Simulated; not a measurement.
## Geometry relaxation, with input and output: Zn₁₅CoO₁₆ (part 1 of 4)

- system: Zn₁₅CoO₁₆ (P3m1, 32 atoms in the cell)
- method: DFT PBE+U, scalar-relativistic, plane waves, PAW, Ueff = 3.32 eV on Co d, spin-polarised

The structure was built on a prototype by a generator; it need not be a known phase. Figures and captions count atoms from 1; the log counts them from 0 in places.

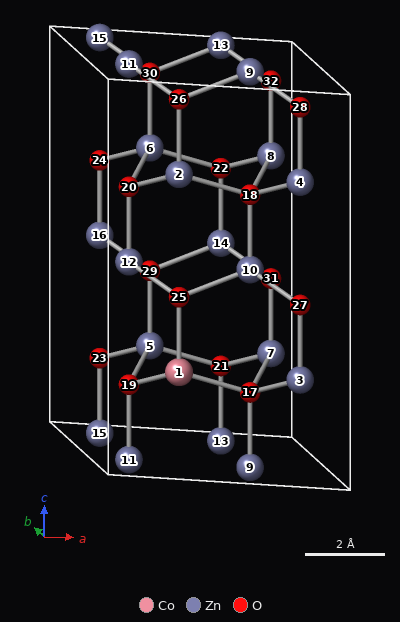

Fig. 1: The input geometry (ball-and-stick view of the cell of the calculation, seen slightly off an axis; atoms are numbered from 1 in the order of the input).

Input file:
```yaml
crystal:
  lattice:
    - [3.24100271, -5.61358136, 0.0]
    - [3.24100271, 5.61358136, 0.0]
    - [0.0, 0.0, 10.38480623]
  atoms:
    - { symbol: Co, position: [0.33333333, 0.16666667, 0.25], spin: 2.67 }
    - { symbol: Zn, position: [0.33333333, 0.16666667, 0.75] }
    - { symbol: Zn, position: [0.83333333, 0.16666667, 0.25] }
    - { symbol: Zn, position: [0.83333333, 0.16666667, 0.75] }
    - { symbol: Zn, position: [0.33333333, 0.66666667, 0.25] }
    - { symbol: Zn, position: [0.33333333, 0.66666667, 0.75] }
    - { symbol: Zn, position: [0.83333333, 0.66666667, 0.25] }
    - { symbol: Zn, position: [0.83333333, 0.66666667, 0.75] }
    - { symbol: Zn, position: [0.66666667, 0.33333333, 0.0] }
    - { symbol: Zn, position: [0.66666667, 0.33333333, 0.5] }
    - { symbol: Zn, position: [0.16666667, 0.33333333, 0.0] }
    - { symbol: Zn, position: [0.16666667, 0.33333333, 0.5] }
    - { symbol: Zn, position: [0.66666667, 0.83333333, 0.0] }
    - { symbol: Zn, position: [0.66666667, 0.83333333, 0.5] }
    - { symbol: Zn, position: [0.16666667, 0.83333333, 0.0] }
    - { symbol: Zn, position: [0.16666667, 0.83333333, 0.5] }
    - { symbol: O, position: [0.66666667, 0.33333333, 0.189505] }
    - { symbol: O, position: [0.66666667, 0.33333333, 0.689505] }
    - { symbol: O, position: [0.16666667, 0.33333333, 0.189505] }
    - { symbol: O, position: [0.16666667, 0.33333333, 0.689505] }
    - { symbol: O, position: [0.66666667, 0.83333333, 0.189505] }
    - { symbol: O, position: [0.66666667, 0.83333333, 0.689505] }
    - { symbol: O, position: [0.16666667, 0.83333333, 0.189505] }
    - { symbol: O, position: [0.16666667, 0.83333333, 0.689505] }
    - { symbol: O, position: [0.33333333, 0.16666667, 0.439505] }
    - { symbol: O, position: [0.33333333, 0.16666667, 0.939505] }
    - { symbol: O, position: [0.83333333, 0.16666667, 0.439505] }
    - { symbol: O, position: [0.83333333, 0.16666667, 0.939505] }
    - { symbol: O, position: [0.33333333, 0.66666667, 0.439505] }
    - { symbol: O, position: [0.33333333, 0.66666667, 0.939505] }
    - { symbol: O, position: [0.83333333, 0.66666667, 0.439505] }
    - { symbol: O, position: [0.83333333, 0.66666667, 0.939505] }
basis:
  ecutwfc: 420
kpoints:
  mp_grid: { grid: [6, 6, 4] }
hamiltonian:
  xc: pbe
  hubbard: { sites: [{ species: Co, l: d, u_eff: 3.32 }] }
scf:
  occupations: { method: gaussian, width: 0.02 }
output:
  forces: true
  stress: true
  eigenvalues: true
  populations: true
magnetization:
  spin_polarized: true
relax:
  adjacent_minimum: "off"
  f_tol: 0.005
  max_steps: 80
  cell: { stress_tol: 0.05 }
```

Hardware: 8 threads of Intel Xeon @ 2.10GHz (Emerald Rapids), 189 GiB of memory available, shared host.

Run as:
```bash
dft run input.yaml --threads 8 --pin off --max-ram 22528MiB --backend cpu --events-out ev --progress --plain --runs-dir out
```

What the program printed:
```
Co: projections on atomic orbitals take those of the free atom [Ne] 3s2 3p6 3d7 4s2, of charge +0.00 (hamiltonian.pseudopotentials.projection_atoms); the dataset's partial waves leave at most 1.4e-6 of an orbital's norm unspanned inside its sphere
Zn: projections on atomic orbitals take those of the free atom [Ar] 3d10 4s2, of charge +0.00 (hamiltonian.pseudopotentials.projection_atoms); the dataset's partial waves leave at most 6.8e-7 of an orbital's norm unspanned inside its sphere
O: projections on atomic orbitals take those of the free atom [He] 2s2 2p4, of charge +0.00 (hamiltonian.pseudopotentials.projection_atoms); the dataset's partial waves leave at most 1.9e-8 of an orbital's norm unspanned inside its sphere
Engine: dft, x86_64-unknown-linux-gnu
Pseudopotentials: kind: paw
Pseudopotential: Co, paw, valence charge 17, recommended cutoff 420 eV (normal), Co.paw
Pseudopotential: Zn, paw, valence charge 12, recommended cutoff 420 eV (normal), Zn.paw
Pseudopotential: O, paw, valence charge 6, recommended cutoff 420 eV (normal), O.paw
Functional definition: PBE
  parameter kappa = 0.804
  parameter beta = 0.06672455060314922
  exchange = pbe_x(kappa = kappa, mu = beta*pi^2/3)
  correlation = pbe_c(beta = beta)
Crystal: 32 atoms, lattice volume = 377.875 Å³
Basis set: ecut = 420 eV, 7415 PW (Γ), exchange–correlation on 90×90×144 points (8 copies of the dense FFT grid, shifted against one another)
Bands: 180, of which v1, the nominal top of the filled ones, is band 147 counted from 1 (146 counted from 0)
Symmetry: 6 space group operations
Space group: P3m1 (ITA 156), of the structure as read, at distance tolerance 7.2e-5 Å
Magnetic group: BNS 156.49 (UNI 1279), of the structure as read, at distance tolerance 7.2e-5 Å
k-points: 24 of 144 (time reversal used)
Non-local potential: Co, projectors of the file, l = 0: 3, l = 1: 2, l = 2: 3, l = 3: 1
Non-local potential: Zn, projectors of the file, l = 0: 2, l = 1: 2, l = 2: 3, l = 3: 1
Non-local potential: O, projectors of the file, l = 0: 2, l = 1: 2, l = 2: 1
PAW form: soft (Blöchl's): semilocal exchange-correlation on the pseudo side does not see the compensation charge
PAW one-centre angular grid: Co, 590 points (default); XC on 64 Gauss nodes
PAW one-centre angular grid: Zn, 590 points (default); XC on 64 Gauss nodes
PAW one-centre angular grid: O, 110 points (default); XC on 64 Gauss nodes
Initial density: superposition of atomic densities (chi_scale 0.1, normalization cell, long waves kept (reshape's long-wave potential 0.03 eV rms))
Starting moments: Σ|m| = 2.67 μB on 1 of 32 sites
Initial wavefunctions: pseudopotential atomic-orbital guess
Functional: x = pbe(κ = 0.804, μ = 0.2195149727645171), c = pbe(β = 0.06672455060314922)
SCF iter   1: F=—  HF=-64003.151639 eV  |F-HF|=—  |Δ(HF+E_count)|=         —  Δρ=1.17e-1 (↑5.48e-2 ↓1.17e-1)  dr2=8.05e1  dr2_m=5.77e0  M=1.991 μB ∫|m|=2.011 μB  β_m=0.30  ethr=3.10e-3  ⟨swp⟩=5.9  Hψ=30163  notcnv=0  defer=38
preconditioner: auto → Kerker (q_TF=auto, 2.615 Å⁻¹)  [metal: Δε(μ)=0.014 eV  Ē_g=13.614 eV  σ=0.020 eV  W_gap=0.36  n_scr=110 (ndim 8)  ℏωp=32.2 eV  f_vac=0.000  D(μ)=10.05/eV (n_scr^D=66)]
spin=Collinear: Kerker preconditioning applied to the charge; magnetization (m = ρ↑ − ρ↓) channel mixes plain (no charge-response kernel on spin).
SCF iter   2: F=—  HF=-63995.368607 eV  |F-HF|=—  |Δ(HF+E_count)|=    7.78e0  Δρ=5.49e-2 (↑3.03e-2 ↓5.49e-2)  dr2=1.21e1  dr2_m=1.60e0  M=3.304 μB ∫|m|=3.329 μB  β_m=1.00  ethr=3.10e-3  ⟨swp⟩=3.4  Hψ=17714  notcnv=0  defer=1331
SCF iter   3: F=—  HF=-63994.063393 eV  |F-HF|=—  |Δ(HF+E_count)|=    1.31e0  Δρ=2.17e-2 (↑2.16e-2 ↓2.17e-2)  dr2=4.34e0  dr2_m=1.15e-1  M=3.000 μB ∫|m|=3.042 μB  β_m=0.30  ethr=3.10e-3  ⟨swp⟩=2.6  Hψ=17329  notcnv=0  defer=1308
SCF iter   4: F=—  HF=-63993.331371 eV  |F-HF|=—  |Δ(HF+E_count)|=   7.32e-1  Δρ=8.81e-3 (↑5.80e-3 ↓8.81e-3)  dr2=6.34e-1  dr2_m=2.92e-2  M=3.000 μB ∫|m|=3.040 μB  β_m=1.00  ethr=1.48e-3  ⟨swp⟩=2.5  Hψ=17300  notcnv=0  defer=1337
SCF iter   5: F=—  HF=-63993.525203 eV  |F-HF|=—  |Δ(HF+E_count)|=   1.94e-1  Δρ=5.94e-3 (↑3.56e-3 ↓5.94e-3)  dr2=2.12e-1  dr2_m=2.00e-2  M=3.000 μB ∫|m|=3.049 μB  β_m=1.00  ethr=2.16e-4  ⟨swp⟩=2.5  Hψ=16054  notcnv=0  defer=1323
SCF iter   6: F=—  HF=-63993.840807 eV  |F-HF|=—  |Δ(HF+E_count)|=   3.16e-1  Δρ=5.16e-3 (↑4.15e-3 ↓5.16e-3)  dr2=2.07e-1  dr2_m=2.52e-3  M=3.000 μB ∫|m|=3.047 μB  β_m=1.00  ethr=7.25e-5  ⟨swp⟩=2.6  Hψ=15607  notcnv=0  defer=1323
SCF iter   7: F=—  HF=-63993.874730 eV  |F-HF|=—  |Δ(HF+E_count)|=   3.39e-2  Δρ=1.46e-3 (↑1.29e-3 ↓1.46e-3)  dr2=2.83e-2  dr2_m=8.31e-5  M=3.000 μB ∫|m|=3.043 μB  β_m=0.30  ethr=7.06e-5  ⟨swp⟩=2.5  Hψ=14112  notcnv=0  defer=1322
Mixer restart at iter 7: flushing history
spin-set hold released at iteration 7 (site moments contracting): the magnetisation degrees of freedom join the quasi-Newton model from the next iteration; the mixer history was flushed
SCF iter   8: F=—  HF=-63993.914899 eV  |F-HF|=—  |Δ(HF+E_count)|=   4.02e-2  Δρ=9.21e-4 (↑9.21e-4 ↓9.05e-4)  dr2=1.10e-2  dr2_m=2.93e-4  M=3.000 μB ∫|m|=3.042 μB  β_m=0.59  ethr=9.67e-6  ⟨swp⟩=2.1  Hψ=15951  notcnv=0  defer=1315
SCF iter   9: F=—  HF=-63993.968081 eV  |F-HF|=—  |Δ(HF+E_count)|=   5.32e-2  Δρ=1.08e-3 (↑4.79e-4 ↓1.08e-3)  dr2=8.53e-3  dr2_m=5.30e-4  M=3.000 μB ∫|m|=3.042 μB  β_m=0.57  ethr=3.76e-6  ⟨swp⟩=2.5  Hψ=14950  notcnv=0  defer=1315
Mixer restart at iter 9: flushing history
SCF iter  10: F=—  HF=-63992.420605 eV  |F-HF|=—  |Δ(HF+E_count)|=         —  Δρ=6.19e-4 (↑4.01e-4 ↓6.19e-4)  dr2=2.15e-3  dr2_m=6.37e-4  M=3.000 μB ∫|m|=3.044 μB  β_m=1.00  ethr=2.91e-6  ⟨swp⟩=3.1  Hψ=15816  notcnv=0  defer=1315
Mixer restart at iter 10: flushing history
SCF iter  11: F=—  HF=-63993.969373 eV  |F-HF|=—  |Δ(HF+E_count)|=    1.55e0  Δρ=5.88e-4 (↑2.28e-4 ↓5.88e-4)  dr2=1.25e-3  dr2_m=1.48e-4  M=3.000 μB ∫|m|=3.041 μB  β_m=0.57  ethr=1.71e-5  ⟨swp⟩=2.0  Hψ=10438  notcnv=0  defer=1313
SCF iter  12: F=—  HF=-63993.969235 eV  |F-HF|=—  |Δ(HF+E_count)|=   1.38e-4  Δρ=2.08e-4 (↑2.08e-4 ↓1.15e-4)  dr2=2.69e-4  dr2_m=5.25e-5  M=3.000 μB ∫|m|=3.041 μB  β_m=0.56  ethr=4.27e-7  ⟨swp⟩=2.0  Hψ=15996  notcnv=0  defer=1313
SCF iter  13: F=—  HF=-63993.969233 eV  |F-HF|=—  |Δ(HF+E_count)|=   2.42e-6  Δρ=1.46e-4 (↑6.25e-5 ↓1.46e-4)  dr2=1.31e-4  dr2_m=1.84e-5  M=3.000 μB ∫|m|=3.040 μB  β_m=0.75  ethr=9.17e-8  ⟨swp⟩=2.0  Hψ=14478  notcnv=0  defer=1313
SCF iter  14: F=—  HF=-63993.969275 eV  |F-HF|=—  |Δ(HF+E_count)|=   4.22e-5  Δρ=8.09e-5 (↑6.34e-5 ↓8.09e-5)  dr2=8.36e-5  dr2_m=2.70e-6  M=3.000 μB ∫|m|=3.040 μB  β_m=0.63  ethr=4.48e-8  ⟨swp⟩=2.0  Hψ=14359  notcnv=0  defer=1313
SCF iter  15: F=—  HF=-63993.969277 eV  |F-HF|=—  |Δ(HF+E_count)|=   2.33e-6  Δρ=2.08e-5 (↑1.95e-5 ↓2.08e-5)  dr2=1.83e-5  dr2_m=6.76e-8  M=3.000 μB ∫|m|=3.040 μB  β_m=0.82  ethr=2.85e-8  ⟨swp⟩=2.0  Hψ=13687  notcnv=0  defer=1313
SCF iter  16: F=—  HF=-63993.969281 eV  |F-HF|=—  |Δ(HF+E_count)|=   3.41e-6  Δρ=7.78e-6 (↑7.78e-6 ↓7.43e-6)  dr2=3.89e-6  dr2_m=7.29e-9  M=3.000 μB ∫|m|=3.040 μB  β_m=0.83  ethr=6.25e-9  ⟨swp⟩=2.0  Hψ=13399  notcnv=0  defer=1313
SCF iter  17: F=—  HF=-63993.969280 eV  |F-HF|=—  |Δ(HF+E_count)|=         —  Δρ=6.22e-6 (↑6.22e-6 ↓5.53e-6)  dr2=2.40e-6  dr2_m=3.71e-9  M=3.000 μB ∫|m|=3.040 μB  β_m=1.00  ethr=1.33e-9  ⟨swp⟩=2.2  Hψ=13416  notcnv=0  defer=1313
Mixer restart at iter 17: flushing history
SCF iter  18: F=—  HF=-63992.514760 eV  |F-HF|=—  |Δ(HF+E_count)|=         —  Δρ=4.78e-3 (↑3.32e-5 ↓4.78e-3)  dr2=9.03e-2  dr2_m=1.98e-2  M=3.017 μB ∫|m|=3.058 μB  ethr=1.71e-5  ⟨swp⟩=2.0  Hψ=9809  notcnv=0  defer=1314
Mixer restart at iter 18: flushing history
SCF iter  19: F=—  HF=-63993.969280 eV  |F-HF|=—  |Δ(HF+E_count)|=         —  Δρ=6.27e-6 (↑6.27e-6 ↓5.85e-6)  dr2=2.44e-6  dr2_m=3.82e-9  M=3.000 μB ∫|m|=3.040 μB  β_m=0.83  ethr=8.20e-10  ⟨swp⟩=3.9  Hψ=23565  notcnv=0  defer=1300
SCF iter  20: F=—  HF=-63993.969280 eV  |F-HF|=—  |Δ(HF+E_count)|=   1.24e-7  Δρ=4.23e-6 (↑4.23e-6 ↓4.22e-6)  dr2=1.64e-6  dr2_m=3.41e-10  M=3.000 μB ∫|m|=3.040 μB  β_m=0.78  ethr=8.20e-10  ⟨swp⟩=2.8  Hψ=17000  notcnv=0  defer=1300
SCF iter  21: F=—  HF=-63993.969280 eV  |F-HF|=—  |Δ(HF+E_count)|=   1.09e-7  Δρ=3.27e-6 (↑3.27e-6 ↓3.23e-6)  dr2=1.31e-6  dr2_m=3.40e-10  M=3.000 μB ∫|m|=3.040 μB  β_m=0.78  ethr=5.58e-10  ⟨swp⟩=2.4  Hψ=12842  notcnv=0  defer=1300
SCF iter  22: F=—  HF=-63993.969280 eV  |F-HF|=—  |Δ(HF+E_count)|=   2.44e-7  Δρ=3.83e-6 (↑3.30e-6 ↓3.83e-6)  dr2=4.24e-7  dr2_m=1.44e-9  M=3.000 μB ∫|m|=3.040 μB  β_m=0.69  ethr=4.46e-10  ⟨swp⟩=2.1  Hψ=12355  notcnv=0  defer=1300
SCF iter  23: F=-63993.969280 eV  HF=-63993.969280 eV  |F-HF|=6.37e-8  |Δ(HF+E_count)|=   1.02e-7  Δρ=1.39e-6 (↑1.39e-6 ↓1.38e-6)  dr2=9.00e-8  dr2_m=1.00e-9  M=3.000 μB ∫|m|=3.040 μB  ethr=3.41e-11  ⟨swp⟩=10.0  Hψ=45946  notcnv=0
SCF 1 converged in 23 iterations: F = -63993.969280 eV  dr2 = 9.00e-8
  greatest PAW one-centre occupation: 1.003 electrons in one spin orbital (limit 2), on the Co atom at site 0 (counted from 0), in its partial waves of l = 1
relax step   1: F+E_penalty+E_count = -63993.96927981 eV  Δ(F+E_penalty+E_count) = +0.000e0 eV  max|allowed force component| = 2.030e-1 eV/Å  Δτ_max = 0.0000 Å  P = +6.170 GPa  Ω = 377.875 Å³  (23 SCF iters, dr2 threshold 1.00e-7 eV, accepted)
Crystal: 32 atoms, lattice volume = 386.362 Å³
Basis set: ecut = 420 eV, 7511 PW (Γ), exchange–correlation on 90×90×144 points (8 copies of the dense FFT grid, shifted against one another)
Initial density: handed on by an earlier stage of this run
Starting moments: Σ|m| = 2.67 μB on 1 of 32 sites; this step starts from the density that it was given
Initial wavefunctions: those handed on with the density
iter 1 solved again at ethr=7.44e-6 eV; its pass at ethr=3.10e-3 eV (dr2=2.18e-2 eV) is discarded
SCF iter   1: F=—  HF=-63994.177085 eV  |F-HF|=—  |Δ(HF+E_count)|=         —  Δρ=1.29e-3 (↑1.25e-3 ↓1.29e-3)  dr2=2.11e-2  dr2_m=2.02e-4  M=3.000 μB ∫|m|=3.043 μB  β_m=0.30  ethr=7.44e-6  ⟨swp⟩=3.2  Hψ=38074  notcnv=0  defer=1
preconditioner: auto → Resta (q_TF=auto, 2.605 Å⁻¹)  ε∞=7.6  [insulator: Δε(μ)=0.680 eV  Ē_g=12.405 eV  σ=0.020 eV  W_gap=1.00  n_scr=110 (ndim 8)  ℏωp=31.9 eV  f_vac=0.042  D(μ)=0.00/eV (n_scr^D=0)  ε∞_Penn≈7.6]
spin=Collinear: Resta preconditioning applied to the charge; magnetization (m = ρ↑ − ρ↓) channel mixes plain (no charge-response kernel on spin).
SCF iter   2: F=—  HF=-63994.172824 eV  |F-HF|=—  |Δ(HF+E_count)|=   4.26e-3  Δρ=6.55e-4 (↑6.07e-4 ↓6.55e-4)  dr2=6.21e-3  dr2_m=1.08e-4  M=3.000 μB ∫|m|=3.043 μB  β_m=0.43  ethr=7.19e-6  ⟨swp⟩=2.7  Hψ=16266  notcnv=0
SCF iter   3: F=—  HF=-63994.171865 eV  |F-HF|=—  |Δ(HF+E_count)|=   9.59e-4  Δρ=2.78e-4 (↑2.52e-4 ↓2.78e-4)  dr2=1.21e-3  dr2_m=1.85e-5  M=3.000 μB ∫|m|=3.042 μB  β_m=0.62  ethr=2.12e-6  ⟨swp⟩=2.9  Hψ=15697  notcnv=0
SCF iter   4: F=—  HF=-63994.172019 eV  |F-HF|=—  |Δ(HF+E_count)|=   1.54e-4  Δρ=1.82e-4 (↑1.49e-4 ↓1.82e-4)  dr2=2.79e-4  dr2_m=2.83e-6  M=3.000 μB ∫|m|=3.041 μB  β_m=0.59  ethr=4.14e-7  ⟨swp⟩=2.1  Hψ=14253  notcnv=0
SCF iter   5: F=—  HF=-63994.172048 eV  |F-HF|=—  |Δ(HF+E_count)|=   2.93e-5  Δρ=6.28e-5 (↑5.32e-5 ↓6.28e-5)  dr2=3.51e-5  dr2_m=1.53e-6  M=3.000 μB ∫|m|=3.041 μB  β_m=0.79  ethr=9.53e-8  ⟨swp⟩=2.0  Hψ=15783  notcnv=0
SCF iter   6: F=-63994.172090 eV  HF=-63994.172090 eV  |F-HF|=3.85e-7  |Δ(HF+E_count)|=   4.17e-5  Δρ=1.54e-5 (↑1.54e-5 ↓1.52e-5)  dr2=3.07e-6  dr2_m=1.01e-8  M=3.000 μB ∫|m|=3.041 μB  ethr=1.09e-9  ⟨swp⟩=5.6  Hψ=40077  notcnv=0
SCF 2 converged in 6 iterations: F = -63994.172090 eV  dr2 = 3.07e-6
[... from here on the iterations of each SCF are left out, up to the last one ...]
```

Timing: the PBE+U cell relaxation behind this (32 atoms in its input) took 12 min on 8 threads of Intel Xeon at 2.1 GHz (Emerald Rapids). The machine was shared, so the time is rough. The program was a development build.
